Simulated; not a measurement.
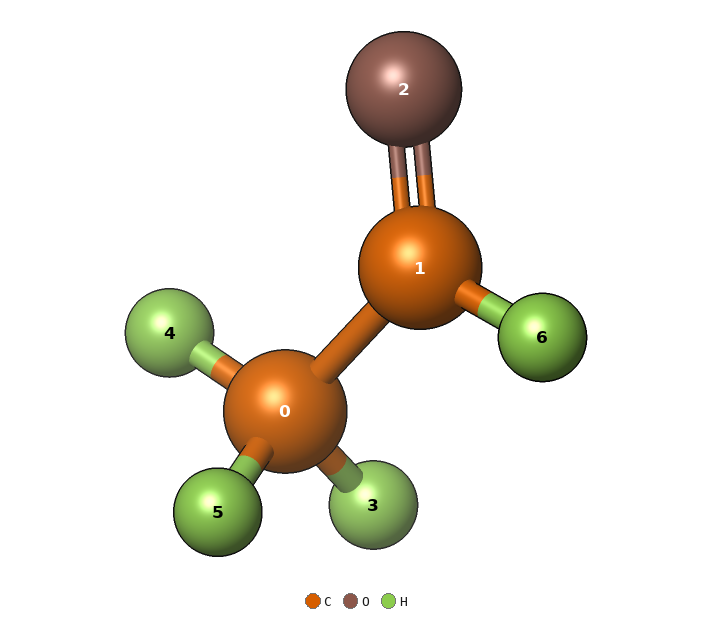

Starting geometry of the run. Atoms are numbered from 0, in the order of the input.

Input:

```yaml
crystal:
  periodic: [false, false, false]
  atoms:
    - {symbol: C, position_ang: [-0.499818, 0.319021, -0.256180]}
    - {symbol: C, position_ang: [0.667987, -0.423127, 0.307832]}
    - {symbol: O, position_ang: [1.558899, -0.893585, -0.343780]}
    - {symbol: H, position_ang: [-1.426795, -0.181454, 0.041288]}
    - {symbol: H, position_ang: [-0.435887, 0.378567, -1.341683]}
    - {symbol: H, position_ang: [-0.535753, 1.323878, 0.176454]}
    - {symbol: H, position_ang: [0.671366, -0.523300, 1.416068]}
basis:
  gaussian: {orbitals: "6-31G*"}
hamiltonian: {xc: {name: BLYP}}
md: {timestep: 1 fs, n_steps: 30, ensemble: nvt_nose_hoover, temperature: 1000, initial_velocities: maxwell_boltzmann, seed: 19}
```

It was started with:

```sh
dft run in.yaml --threads 2 --pin off --events-out ev --progress --plain --max-ram 32768MiB --backend cpu
```

Result (its end):

```
mean field -4183.93712793 eV, -153.7568534769 hartree, gradient 9.4e-6 eV, S^2 0.000000; 1 other end points of the search recorded, 0 dependent functions left out
the calculation of the forces begins
reference -4183.93732594 eV, -153.7568607538 hartree; 12, 12 occupied and 41, 41 virtual orbitals, 645 factors
md step    30: t =    30.00 fs  T =   371.6 K  F+E_penalty+E_count = -4183.93712793 eV  E_kin = 0.240182 eV  conserved = -4183.71024173 eV  (47 SCF iters)
Total energy: -4183.93732594 eV, -153.7568607538 hartree
Atom 0 at    -0.542147     0.321369    -0.235136 Å, force    -1.709363     1.127902    -0.516301 eV/Å
Atom 1 at     0.679287    -0.392018     0.285837 Å, force     1.438782    -0.515841     0.293619 eV/Å
Atom 2 at     1.602874    -0.951438    -0.332800 Å, force    -1.597452     0.740423     0.399087 eV/Å
Atom 3 at    -1.556380    -0.168653    -0.301235 Å, force     0.722266    -0.393892     1.201427 eV/Å
Atom 4 at    -0.585698     0.662423    -1.250545 Å, force     1.279107    -0.086654    -1.516157 eV/Å
Atom 5 at    -0.683953     1.313127     0.260891 Å, force     0.007922    -0.664503     0.628773 eV/Å
Atom 6 at     0.770726    -0.289626     1.420087 Å, force    -0.141263    -0.207434    -0.490448 eV/Å
Dipole moment:    -0.463052     0.279460     0.136339 e Å
```

Self-consistency was reached.
